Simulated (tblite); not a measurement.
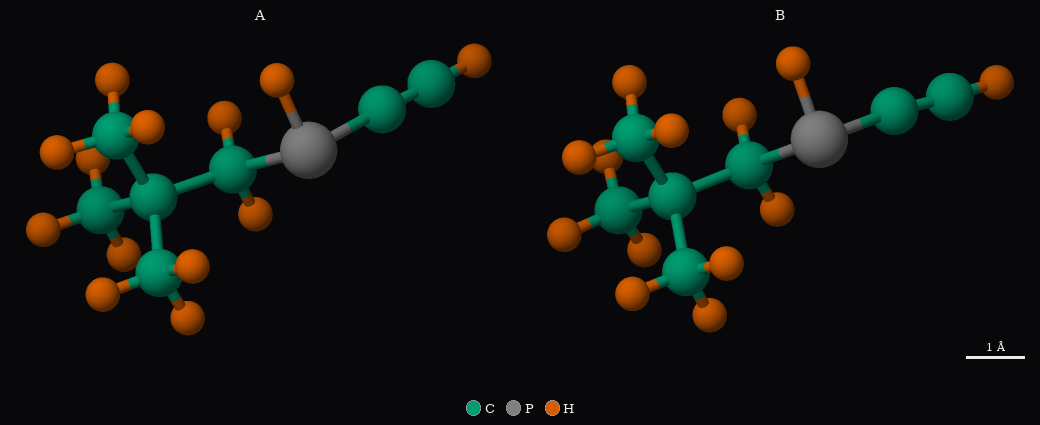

Two geometries of C7H13P, drawn at one scale. One is the start of a relaxation, the other its converged end. A ball-and-stick model, seen from a free direction.

These are results of GFN2-xTB geometry optimisation, gas phase in tblite, not measurements. 

Which geometry has the lower energy?

Structure B is the relaxed one. The energy falls by 0.165 eV in 89 geometry steps. The largest move after the best rigid fit is that of an H atom, 0.41 Å. Largest moves by element: H 0.41 Å, C 0.26 Å, P 0.26 Å. Among the contacts that change: C–P 1.828 → 1.766 Å, C–C 1.558 → 1.534 Å, C–P 1.848 → 1.869 Å, H–P 1.423 → 1.406 Å. Among the angles between lasting bonds that change: C–P–H 98.5° → 93.6°, C–C–P 178.5° → 173.8°, P–C–C 116.9° → 113.8°.
